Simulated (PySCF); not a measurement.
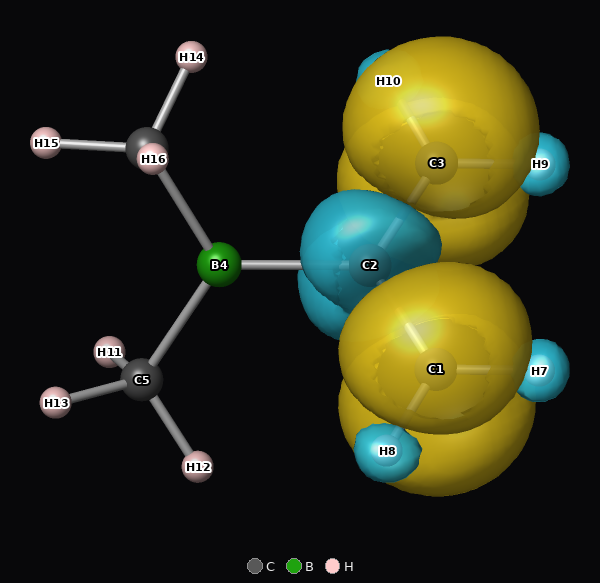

The picture shows: C₅H₁₀B (SMILES [CH2]C(=C)B(C)C) (doublet). Isosurfaces of the spin density (α minus β) at +0.015 (yellow) and −0.015 e/Å³ (cyan), seen across its widest extent.

Geometry: GFN2-xTB.

Computed with PySCF 2.14.0, density-fitted response routines, UKS B3LYP, pcH-1 on B C H, non-relativistic, mean-field spin-orbit, GIAO.

```xyz
16

C     1.4838   -1.1420    0.9130
C     1.0029   -0.1756    0.0482
C     1.8855    0.5489   -0.7313
B    -0.5462    0.0914   -0.0358
C    -1.5379   -1.0996   -0.3168
C    -1.0928    1.5541    0.1714
H     2.5411   -1.3107    1.0348
H     0.8209   -1.7264    1.5253
H     2.9431    0.3425   -0.7203
H     1.5443    1.3129   -1.4064
H    -1.7991   -1.0870   -1.3761
H    -1.1176   -2.0812   -0.1123
H    -2.4769   -1.0058    0.2256
H    -0.4662    2.3075   -0.3012
H    -2.1163    1.6967   -0.1673
H    -1.0763    1.7832    1.2378
```

> Where is the unpaired spin?

The unpaired spin (1 electron) lies mostly on C1 (about 0.5) and C3 (about 0.5), in electrons by Hirshfeld's partition.

The PySCF run behind this (16 atoms in its input) took 22 s of wall time on one thread of AMD EPYC 9B45, with a peak memory of 0.92 GiB. The host was shared, so the time is rough.
